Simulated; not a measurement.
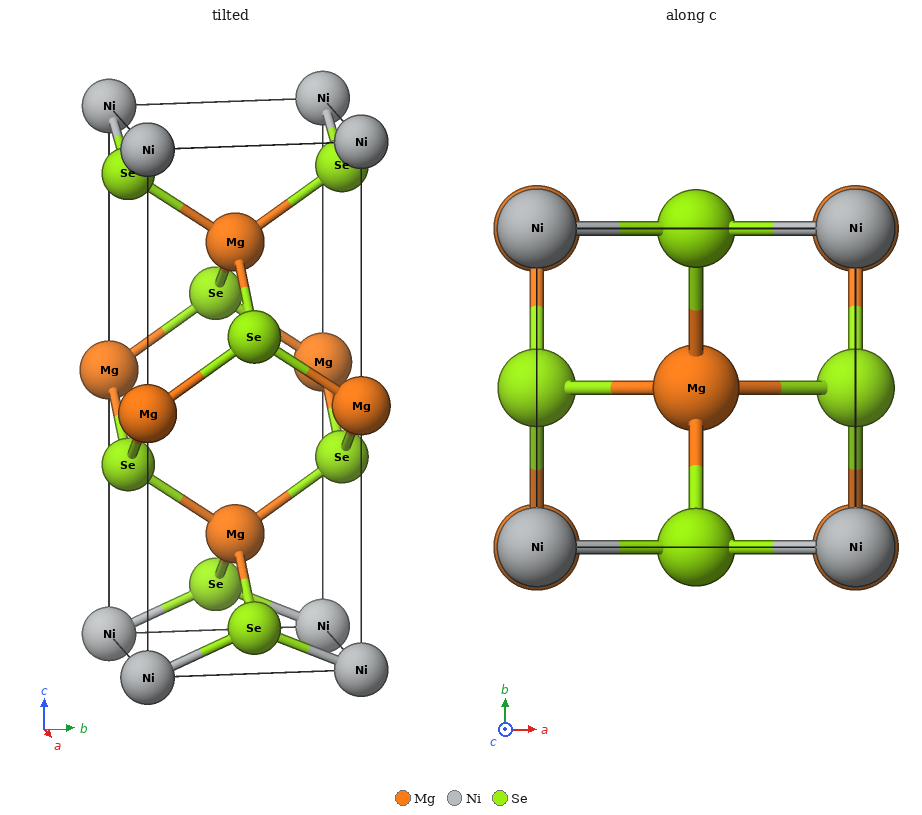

Ball-and-stick drawing of the structure, looking slightly off an axis and along the c axis. Atoms at the boundary of the conventional unit cell (the box) are drawn once for each face, edge or corner they touch.

Mg$_{3}$NiSe$_{4}$, space group P-4m2 (No. 115), a = 4.298 Å, b = 4.298 Å, c = 10.678 Å, α = 90.00°, β = 90.00°, γ = 90.00°. It derives from a structure type filled with these elements by a generator (whether the compound takes this form wasn't checked). Earlier steps of the study, as a rule a relaxation of our own, may have changed the cell and positions, so they can lie some per cent off the listed ones. A calculation with the program used it as input.

This one geometry was computed with an electronic-structure code (DFT, plane waves, PAW) at three levels of theory: r2SCAN, PBEsol and PBE.

Question: Which level gives the highest pressure at this volume, and what does that say about its equilibrium volume?

Answer: Highest: PBE (0.0 GPa), which points to the largest equilibrium volume. Lowest, with the smallest volume: PBEsol (-2.0 GPa). Levels within 0.5 GPa of each other can't be told apart.

Question: How does the band gap change with the level of theory?

Answer: All levels give a metal.

Question: Collect the results in a table.

Answer:
| level | cutoff (eV) | k-mesh of the run's cell | gap (eV) | pressure (GPa) |
| --- | --- | --- | --- | --- |
| r2SCAN | 500 | 10×10×4 | metal | -1.3 |
| PBEsol | 420 | 10×10×4 | metal | -2.0 |
| PBE | 420 | 10×10×4 | metal | 0.0 |

Gaps are taken on the k-mesh, the band path or extra points of each run.

Wall times with 8 atoms in the input: PBEsol single point, 10 min; PBE single point, 11 min; r2SCAN single point, 15 min. They ran on one thread of Intel Xeon at 2.5 GHz (Skylake/Cascade Lake). Launch command: `dft run input.yaml --threads 1 --pin off --max-ram 2560MiB --backend cpu --events-out ev --progress --plain --runs-dir out`. Each time covers all that its run computed. The hosts were shared, so the times are rough. The program was a development build.
